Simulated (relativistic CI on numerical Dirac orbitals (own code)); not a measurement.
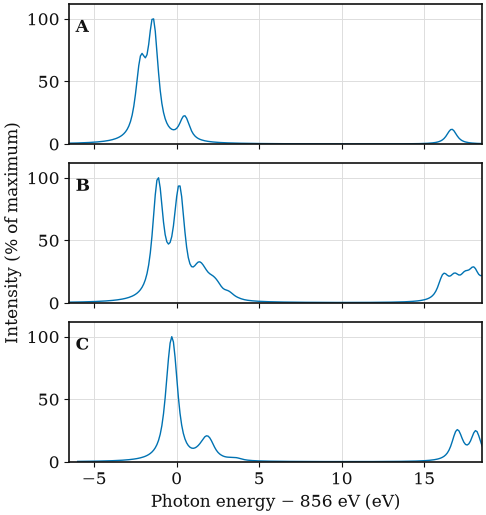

L₂,₃ X-ray absorption of Ni²⁺, [Ar] 3d⁸, in 3 environments. Multiplet model: relativistic Dirac–Coulomb–Breit theory, one configuration a step, Slater integrals scaled by 0.8, 300 K, Voigt broadening (Lorentzian 0.6 eV, Gaussian 0.3 eV full widths), computed with a radial Dirac CI code.

(1) no crystal field (free ion)
(2) a field of D4h symmetry with 10Dq = 19,700, Ds = 2,050, Dt = 610 cm⁻¹
(3) a field of D3d symmetry with 10Dq = 18,400, Dσ = 1,100, Dτ = −110 cm⁻¹

Which panel belongs to which field?

A is (1), maxima at 853.9 eV (72), 854.6 eV (100), 856.5 eV (23) and 872.7 eV (12); B is (2), maxima at 854.9 eV (100), 856.2 eV (93), 857.4 eV (33), 872.2 eV (24), 872.9 eV (24) and 874.0 eV (29); C is (3), maxima at 855.7 eV (100), 857.8 eV (21), 873.0 eV (26) and 874.1 eV (25) (heights in % of each maximum). The ground-state spin is S = 1.00 in all.

Limits of the model: free-ion energies, so absolute edge positions are off by a few eV from solids.
